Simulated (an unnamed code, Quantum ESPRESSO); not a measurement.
# STM maps of honeycomb BAs, 1 layer, part 2 of 3

What would a tunnelling microscope show on honeycomb BAs, 1 layer at either bias?

Quantum ESPRESSO 7.5; plane-wave DFT, PBE, GBRV ultrasoft pseudopotentials; geometry and cross-check by the unnamed code with PAW datasets.

So far. Step 4 (Potential by pp.x): The vacuum is flat to 0.1 meV/Å, so its level is well defined. Inside the slab the curve depends on the local part of the pseudopotentials; only the vacuum level has a meaning of its own.

### Step 5. Denser mesh at fixed density

An energy window needs more k-points and empty bands than the ground state, and tightly converged tails in the vacuum.

Input file nscf.in:

```
&control
  prefix = 'nscf'
  outdir = './out'
  pseudo_dir = './pseudo'
  calculation = 'nscf'
/
&system
  ibrav = 0
  nat = 2
  ntyp = 2
  ecutwfc = 40
  ecutrho = 200
  occupations = 'smearing'
  smearing = 'gaussian'
  degauss = 0.01
  nbnd = 11
/
&electrons
  conv_thr = 1e-09
  mixing_beta = 0.4
  electron_maxstep = 120
  mixing_mode = 'local-TF'
  diago_full_acc = .true.
/
ATOMIC_SPECIES
  As  74.9216  as_pbe_v1.uspp.F.UPF
  B   10.8100  b_pbe_v1.4.uspp.F.UPF
CELL_PARAMETERS angstrom
  3.38999999998311 0.00000000000000 0.00000000000000
  -1.69499999999156 2.93582611881462 0.00000000000000
  0.00000000000000 0.00000000000000 16.00000000000000
ATOMIC_POSITIONS crystal
  As  0.666666666667 0.333333333333 0.500000000000
  B   0.333333333333 0.666666666667 0.500000000000
K_POINTS automatic
  24 24 1 0 0 0
```

Started as:

```sh
> cp -r out/scf.save out/nscf.save
> cp out/scf.xml out/nscf.xml
> OMP_NUM_THREADS=1 mpirun -n 2 pw.x -nk 1 -in nscf.in > nscf.out
```

Numbers of over 12 decimals in the logs are rounded to 6 here.

Output:

```text
[banner, memory and clock lines left out]
Program PWSCF v.7.5 starts
[citation notice left out]

[...]
Message from routine setup:
[...]
bravais-lattice index     =            0
     lattice parameter (alat)  =       6.4062  a.u.
     unit-cell volume          =    1074.5994 (a.u.)^3
     number of atoms/cell      =            2
     number of atomic types    =            2
     number of electrons       =         8.00
     number of Kohn-Sham states=           11
     kinetic-energy cutoff     =      40.0000  Ry
     charge density cutoff     =     200.0000  Ry
     Exchange-correlation=  SLA  PW   PBX  PBC
                           (   1   4   3   4   0   0   0)

[...]
PseudoPot. # 1 for As read from file:
     ./pseudo/as_pbe_v1.uspp.F.UPF
     Pseudo is Ultrasoft + core correction, Zval =  5.0
     Generated by new atomic code, or converted to UPF format
     Using radial grid of  875 points,  6 beta functions with:
                l(1) =   0
                l(2) =   0
                l(3) =   1
                l(4) =   1
                l(5) =   2
                l(6) =   2
     Q(r) pseudized with  8 coefficients,  rinner =    1.300   1.300   1.300
                                                       1.300   1.300

     PseudoPot. # 2 for B  read from file:
     ./pseudo/b_pbe_v1.4.uspp.F.UPF
     Pseudo is Ultrasoft + core correction, Zval =  3.0
     Generated by new atomic code, or converted to UPF format
     Using radial grid of  781 points,  4 beta functions with:
                l(1) =   0
                l(2) =   0
                l(3) =   1
                l(4) =   1
     Q(r) pseudized with  8 coefficients,  rinner =    1.100   1.100   1.100

     atomic species   valence    mass     pseudopotential
     As                5.00    74.92160     As( 1.00)
     B                 3.00    10.81000     B ( 1.00)

     12 Sym. Ops. (no inversion) found

[...]
number of k points=    61  Gaussian smearing, width (Ry)=  0.0100
[...]
Dense  grid:    51323 G-vectors     FFT dimensions: (  30,  30, 144)

     Smooth grid:    36679 G-vectors     FFT dimensions: (  25,  25, 125)

     The potential is recalculated from file :
     ./out/nscf.save/charge-density

     negative rho (up, down):  1.707E-04 0.000E+00
     Starting wfcs are    8 randomized atomic wfcs +    3 random wfcs

     Band Structure Calculation
     Davidson diagonalization with overlap

     ethr =  1.25E-11,  avg # of iterations = 75.3

     End of band structure calculation

          k = 0.0000 0.0000 0.0000 (  4621 PWs)   bands (ev):

   -16.4491  -6.5441  -4.2100  -4.2100   0.9585   1.1290   2.0902   2.1431
     2.1431   2.4711   4.1977

          k = 0.0000 0.0481 0.0000 (  4607 PWs)   bands (ev):

   -16.4251  -6.5170  -4.3819  -4.2647   0.9997   1.1932   2.1192   2.1851
     2.2515   2.5023   4.2097

[...]
the Fermi energy is    -2.2632 ev
     (compare with:    -2.2630 eV, computed in scf)

[...]
```

### Step 6. States from -1 to 0 eV

plot_num = 10 sums |ψ|² between emin and emax. In the Tersoff-Hamann picture the current is taken as proportional to this sum, best at low bias; filled states show at negative sample bias.

Input file ildos0.in:

```
&inputpp
  prefix = 'nscf'
  outdir = './out'
  filplot = 'ildos0.dat'
  plot_num = 10
  emin = -3.2632
  emax = -2.2632
/
```

Started as:

```sh
> OMP_NUM_THREADS=1 mpirun -n 2 pp.x -in ildos0.in > ildos0.out
```

Output:

```text
[banner, memory and clock lines left out]
Program POST-PROC v.7.5 starts

          URL

     ./out/nscf.save/

     IMPORTANT: XC functional enforced from input :
     Exchange-correlation= PBE
                           (   1   4   3   4   0   0   0)
     Any further DFT definition will be discarded
     Please, verify this is what you really want

     negative rho (up, down):  1.707E-04 0.000E+00

     Calling punch_plot, plot_num =  10
     Writing data to file  ildos0.dat
     Message from routine chdens:
     namelist plot not found or invalid, exiting
```

This step gave:

| Item | Value |
| --- | --- |
| corrugation, -1 to 0 eV, current set at 3.5 Å | 1.060 Å |
| decay constant κ of the states from -1 to 0 eV (the density falls as exp(−2κz)) | 1.549 Å⁻¹ |

Window -1 to 0 eV. Table of planar mean of the window's density by height over the top atom:

```
height over the top atom (Å)  planar mean of the window's density (e/Å³)
                        1.50                                     0.00252
                        1.70                                     0.00152
                        1.90                                      8.9e-4
                        2.10                                      5.1e-4
                        2.30                                      2.8e-4
                        2.50                                      1.6e-4
                        2.70                                      8.7e-5
                        2.90                                      4.8e-5
                        3.10                                      2.6e-5
                        3.30                                      1.4e-5
                        3.50                                      7.4e-6
                        3.70                                      3.9e-6
                        3.90                                      2.1e-6
                        4.10                                      1.1e-6
                        4.30                                      5.9e-7
                        4.50                                      3.3e-7
                        4.70                                      1.8e-7
                        4.90                                      8.4e-8
```

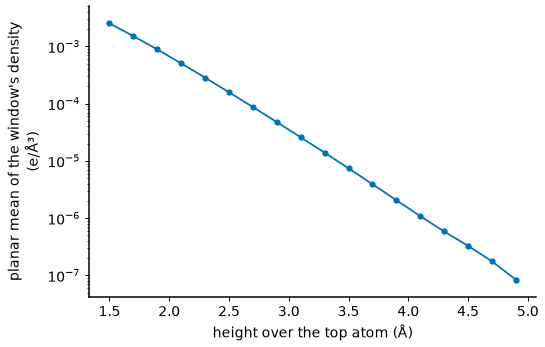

Planar mean of the window's density against height over the top atom.

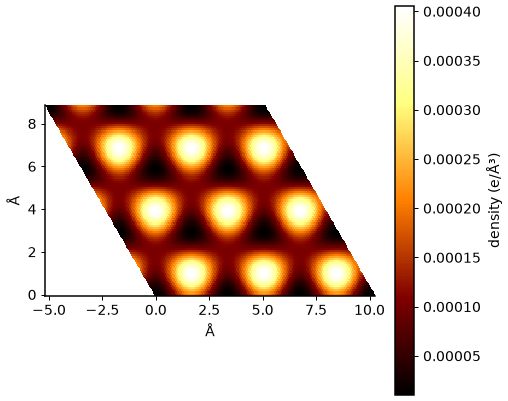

Density over a1 and a2. Window -1 to 0 eV about the Fermi level; constant height, 2.5 Å over the top atom. The cell is repeated, with its origin at the lower left corner.

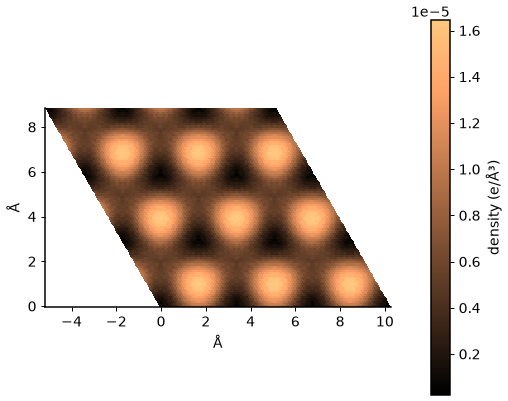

Density over a1 and a2. Window -1 to 0 eV about the Fermi level; constant height, 3.5 Å over the top atom. The cell is repeated, with its origin at the lower left corner.

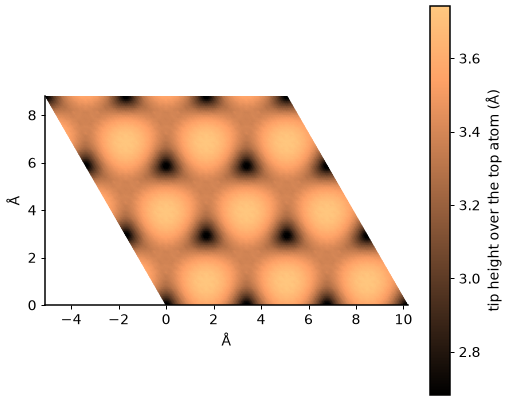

Tip height over the top atom over a1 and a2. Window -1 to 0 eV about the Fermi level; constant current, set by the mean density at 3.5 Å. The cell is repeated, with its origin at the lower left corner.

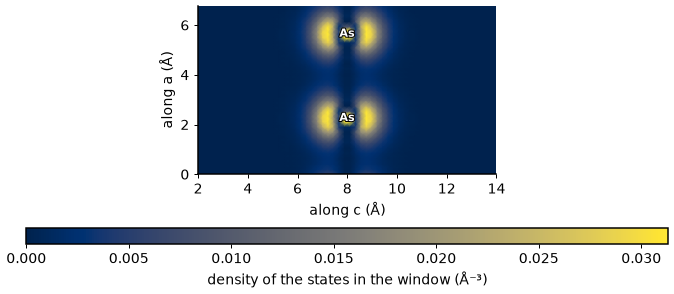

Density of the states in the window in the ca plane at fractional y = 0.333, with atoms of As within 0.2 Å of it. The far vacuum is left out of the map.

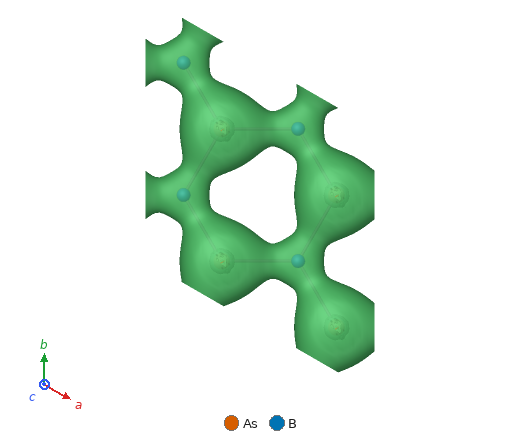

Surface of density of the states in the window = 0.0048 Å⁻³, which holds about 70 % of the integral of its size. 2×2×1 cells are drawn.

Shared out to the nearest atoms, the density of the states in the window (by size) has 68 % on As; its largest share on one atom is 68 % (As1), and it takes 2 of the 2 atoms to pass 80 %.

### Step 7. States from 0 to 1 eV

Input file ildos1.in:

```
&inputpp
  prefix = 'nscf'
  outdir = './out'
  filplot = 'ildos1.dat'
  plot_num = 10
  emin = -2.2632
  emax = -1.2632
/
```

Started as:

```sh
> OMP_NUM_THREADS=1 mpirun -n 2 pp.x -in ildos1.in > ildos1.out
```

Numbers from this step:

| Item | Value |
| --- | --- |
| corrugation, 0 to 1 eV, current set at 2.5 Å | 0.9139 Å |
| corrugation, 0 to 1 eV, current set at 3.5 Å | 0.4953 Å |
| decay constant κ of the states from 0 to 1 eV (the density falls as exp(−2κz)) | 1.484 Å⁻¹ |

Window 0 to 1 eV. Table of planar mean of the window's density by height over the top atom:

```
height over the top atom (Å)  planar mean of the window's density (e/Å³)
                        1.50                                     0.00245
                        1.70                                     0.00149
                        1.90                                      8.8e-4
                        2.10                                      5.1e-4
                        2.30                                      2.9e-4
                        2.50                                      1.7e-4
                        2.70                                      9.4e-5
                        2.90                                      5.3e-5
                        3.10                                      2.9e-5
                        3.30                                      1.6e-5
                        3.50                                      8.9e-6
                        3.70                                      4.8e-6
                        3.90                                      2.6e-6
                        4.10                                      1.4e-6
                        4.30                                      7.7e-7
                        4.50                                      4.2e-7
                        4.70                                      2.3e-7
                        4.90                                      1.2e-7
```

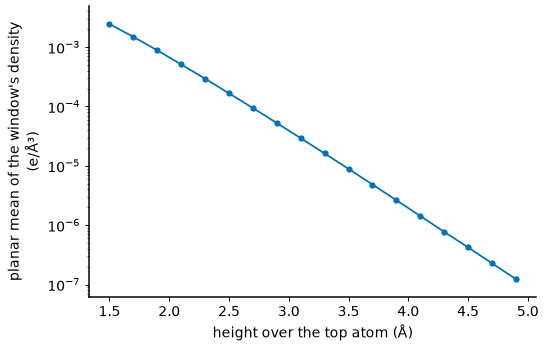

Planar mean of the window's density against height over the top atom.

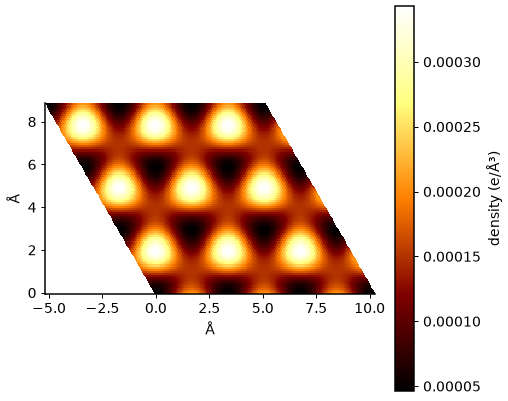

Density over a1 and a2. Window 0 to 1 eV about the Fermi level; constant height, 2.5 Å over the top atom. The cell is repeated, with its origin at the lower left corner.

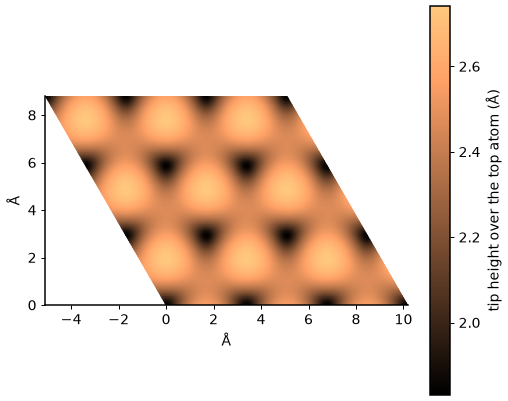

Tip height over the top atom over a1 and a2. Window 0 to 1 eV about the Fermi level; constant current, set by the mean density at 2.5 Å. The cell is repeated, with its origin at the lower left corner.

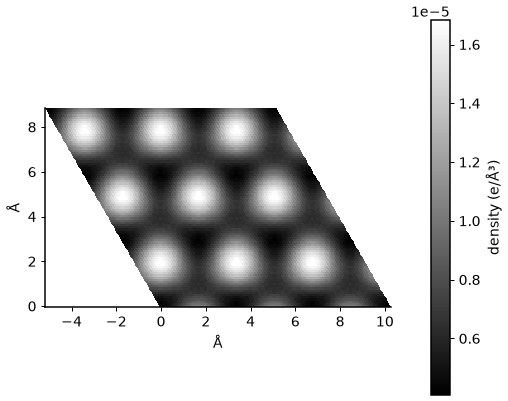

Density over a1 and a2. Window 0 to 1 eV about the Fermi level; constant height, 3.5 Å over the top atom. The cell is repeated, with its origin at the lower left corner.

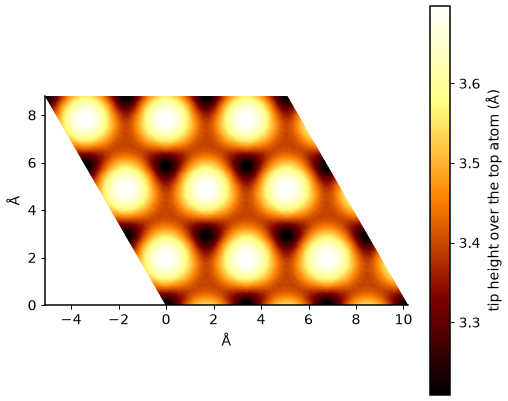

Tip height over the top atom over a1 and a2. Window 0 to 1 eV about the Fermi level; constant current, set by the mean density at 3.5 Å. The cell is repeated, with its origin at the lower left corner.

### Step 8. Image for the window -0.3 to 0 eV

Input file ildos2.in:

```
&inputpp
  prefix = 'nscf'
  outdir = './out'
  filplot = 'ildos2.dat'
  plot_num = 10
  emin = -2.5632
  emax = -2.2632
/
```

Started as:

```sh
> OMP_NUM_THREADS=1 mpirun -n 2 pp.x -in ildos2.in > ildos2.out
```

Window -0.3 to 0 eV. The planar mean of the window's density stays at 0 e/Å³ for height over the top atom from 1.5 to 4.9 Å.

The density is 0 e/Å³ all over the map of a1 and a2.

### Step 9. States from 0 to 2.2 eV

Input file ildos3.in:

```
&inputpp
  prefix = 'nscf'
  outdir = './out'
  filplot = 'ildos3.dat'
  plot_num = 10
  emin = -2.2632
  emax = -0.0632
/
```

Started as:

```sh
> OMP_NUM_THREADS=1 mpirun -n 2 pp.x -in ildos3.in > ildos3.out
```

Read from the output:

| Property | Result |
| --- | --- |
| corrugation, 0 to 2.2 eV, current set at 2.5 Å | 0.3371 Å |
| corrugation, 0 to 2.2 eV, current set at 3.5 Å | 0.1237 Å |
| decay constant κ of the states from 0 to 2.2 eV (the density falls as exp(−2κz)) | 1.414 Å⁻¹ |

Window 0 to 2.2 eV. The planar mean of the window's density by height over the top atom:

```
height over the top atom (Å)  planar mean of the window's density (e/Å³)
                        1.50                                      0.0123
                        1.70                                     0.00755
                        1.90                                     0.00453
                        2.10                                     0.00267
                        2.30                                     0.00156
                        2.50                                      9.1e-4
                        2.70                                      5.2e-4
                        2.90                                      3.0e-4
                        3.10                                      1.7e-4
                        3.30                                      9.7e-5
                        3.50                                      5.5e-5
                        3.70                                      3.1e-5
                        3.90                                      1.7e-5
                        4.10                                      9.7e-6
                        4.30                                      5.5e-6
                        4.50                                      3.1e-6
                        4.70                                      1.8e-6
                        4.90                                      9.9e-7
```

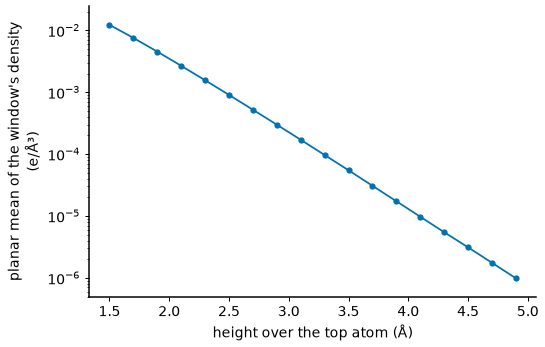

Planar mean of the window's density, plotted against height over the top atom.

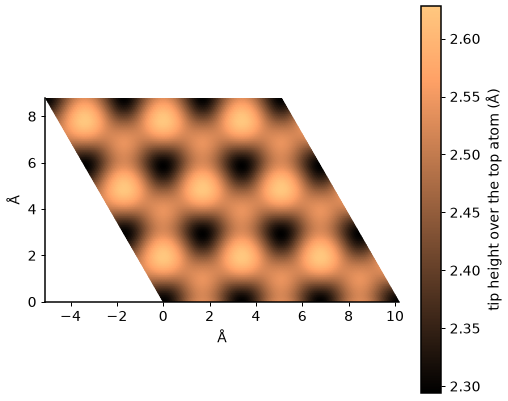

Tip height over the top atom over a1 and a2. Window 0 to 2.2 eV about the Fermi level; constant current, set by the mean density at 2.5 Å. The cell is repeated, with its origin at the lower left corner.

### Step 10. The same in the unnamed code

A second code with its own PAW datasets, on the same atoms.

Level of this step: plane-wave DFT, PBE, unnamed-code PAW (unnamed code).

Input file input.yaml:

```yaml
crystal:
  lattice:
    - [3.39, 0.0, 0.0]
    - [-1.695, 2.9358261188, 0.0]
    - [0.0, 0.0, 16.0]
  atoms:
    - { symbol: As, position: [0.6666666667, 0.3333333333, 0.5] }
    - { symbol: B, position: [0.3333333333, 0.6666666667, 0.5] }
kpoints:
  mp_grid: { grid: [24, 24, 1] }
hamiltonian:
  xc: pbe
scf:
  occupations: { method: fermi_dirac, width: 0.05 }
  convergence: { dr2_threshold: 1.0e-08 }
output:
  band_densities:
    - { e_range: [-1.0, 0.0] }
    - { e_range: [0.0, 1.0] }
    - { e_range: [-0.3, 0.0] }
    - { e_range: [0.0, 2.2] }
  write_potential: true
  write_density: true
  volumetric_format: npy
```

Started as:

```sh
> dft run input.yaml --threads 2 --pin off --max-ram 4096MiB --backend cpu --events-out ev --progress --plain --runs-dir out
```

Output:

```text
[...]
Crystal: 2 atoms, lattice volume = 159.239 Å³
Basis set: ecut = 420 eV, 3149 PW (Γ)
Bands: 13, of which v1, the nominal top of the filled ones, is band 9 counted from 1 (8 counted from 0)
Symmetry: 12 space group operations
[...]
k-points: 61 of 576 (time reversal used)
[...]
SCF iter   1: F=—  HF=-5011.340534 eV  |F-HF|=—  |Δ(HF+E_count)|=         —  Δρ=1.35e-3  dr2=2.94e-3  ethr=1.77e-3  ⟨swp⟩=6.3  Hψ=4939  notcnv=0
[...]
SCF iter   8: F=-5011.343280 eV  HF=-5011.343280 eV  |F-HF|=8.78e-10  |Δ(HF+E_count)|=   2.04e-9  Δρ=4.56e-7  dr2=5.41e-10  ethr=2.57e-12  ⟨swp⟩=1.6  Hψ=2761  notcnv=0
SCF 1 converged in 8 iterations: F = -5011.343280 eV  dr2 = 5.41e-10
[...]
NSCF: frozen V_eff on 3 k-points
WARN: The output density's exchange-correlation potential varies sharply where the density is thin. Do not read a vacuum level from v_tot or v_xc, or from such a field of the output density. On a cell that repeats whose density bears no net charge and no dipole along the vacuum's axis use v_es (v_loc + v_h of the components); under efield.dipole_correction with no amplitude use v_es + v_field, which holds any externa [...]
SCF converged after 8 iterations
an eigenvalue changed by more than its tolerance at an iteration that met the thresholds in force, so the SCF went on 2 times, its first undamped step at iteration 7: the last check found none over its tolerance
Free energy (F): -5011.343280 eV
[...]
Internal energy: -5011.343276 eV  (E = F + TS)
E sigma→0 (E₀):  -5011.343278 eV
Entropy (-TS):   -0.000004 eV (-0.002 meV/atom)
Fermi energy:    -1.846283 eV
[...]
--- Band table (eV; the first three rows and the last of 61) ---
  k-point 0: bands = [... 5 lower, -16.0196, -6.1216, -3.7638, -3.7638, 1.3640, 1.5289, 2.5124, 2.5756]
  k-point 1: bands = [... 5 lower, -15.9956, -6.0945, -3.9368, -3.8188, 1.4119, 1.5916, 2.5414, 2.6127]
  k-point 2: bands = [... 5 lower, -15.9241, -6.0134, -4.3987, -3.9720, 1.5076, 1.6826, 2.6281, 2.8222]
  k-point 60: bands = [... 5 lower, -13.1521, -10.1027, -8.1840, -2.2271, -1.4641, 4.1955, 4.3511, 6.2372]
--- Band densities, each state counted as filled ---
  window                                       electrons  max residual (eV)  cut levels
  e_range: [-1, 0]                              0.173611             2.0e-6           0
  e_range: [0, 1]                               0.194444             1.5e-4           0
  e_range: [-0.3, 0]                            0.000000                  -           0
  e_range: [0, 2.2]                             0.965278             1.8e-4           0
```

Run time: 7.1 s. Hardware: 2 threads; peak memory 0.44 GiB; 14 s of CPU time.

This step gave:

| Item | Value |
| --- | --- |
| free energy | -5011.3433 eV |
| Fermi energy | -1.846 eV |
| gap by band count | 0.7631 eV |
| corrugation, -1 to 0 eV, current set at 3.5 Å | 1.120 Å |
| decay constant κ of the states from -1 to 0 eV (the density falls as exp(−2κz)) | 1.593 Å⁻¹ |
| apparent barrier height (κ/0.512)², -1 to 0 eV | 9.674 eV |
| corrugation, 0 to 1 eV, current set at 2.5 Å | 0.9177 Å |
| corrugation, 0 to 1 eV, current set at 3.5 Å | 0.4996 Å |
| decay constant κ of the states from 0 to 1 eV (the density falls as exp(−2κz)) | 1.519 Å⁻¹ |
| apparent barrier height (κ/0.512)², 0 to 1 eV | 8.793 eV |
| corrugation, 0 to 2.2 eV, current set at 2.5 Å | 0.3373 Å |
| corrugation, 0 to 2.2 eV, current set at 3.5 Å | 0.1167 Å |
| decay constant κ of the states from 0 to 2.2 eV (the density falls as exp(−2κz)) | 1.432 Å⁻¹ |
| apparent barrier height (κ/0.512)², 0 to 2.2 eV | 7.815 eV |

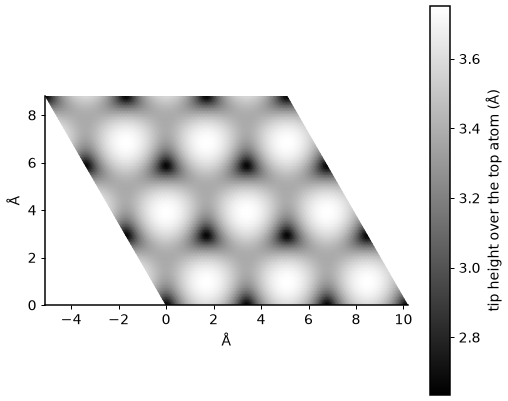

Tip height over the top atom over a1 and a2. Window -1 to 0 eV about the Fermi level; constant current, set by the mean density at 3.5 Å. The cell is repeated, with its origin at the lower left corner.

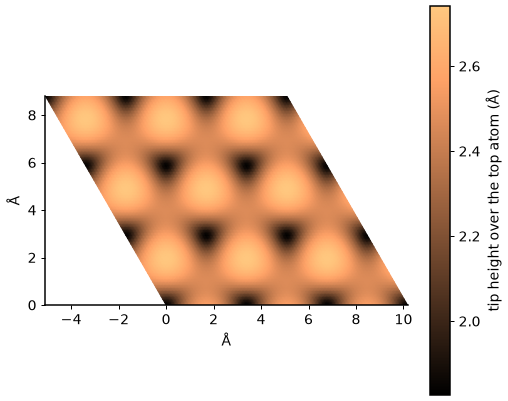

Tip height over the top atom over a1 and a2. Window 0 to 1 eV about the Fermi level; constant current, set by the mean density at 2.5 Å. The cell is repeated, with its origin at the lower left corner.

(Part 2 of 3 ends here.)

[Logs are printed without paths, hosts, clocks, repeated set-up lines and the standing remarks that a program may print on its own settings, such as how far it seeks lower states.]

[Hosts, paths, dates, database ids (printed as entryN), source tags and the programs' standing remarks are cut or masked in the printed files.]

[Maps of the electrostatic potential energy from the unnamed code leave out the sawtooth potential of an applied field or a dipole correction, so their vacuum need not be flat; planar profiles and work functions include it.]
